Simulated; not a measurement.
Es²⁺ (Z = 99, 97 electrons); electrons: [Xe] 4f14 5d10 5f11 6s2 6p5 6d1 (high spin). Theory: scalar-relativistic Kohn-Sham, PBEsol, spin-polarised, spherical densities, finite nucleus (computed with the in-house radial solver).

Wanted: the screened charge −r V(r) of the Kohn-Sham potential of spin up.

Close to the nucleus it reaches 98.7, near the nuclear charge 99; inside the finite nucleus, left of the plot, it would fall to zero. It falls through 50.5, midway between the nuclear and the ionic charge, at r = 0.14 bohr, and stands at 2.08 at the end of the plot (r = 8.7 bohr); the net charge is +2. The exact potential would level off one unit above the net charge.

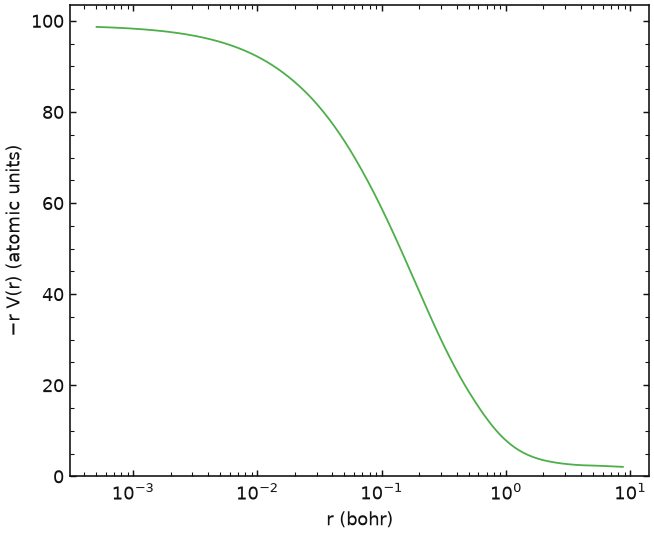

Run time: the run behind this needed 0.48 s on one thread of Arm Neoverse N1. The host was shared with other jobs, which can slow a run.
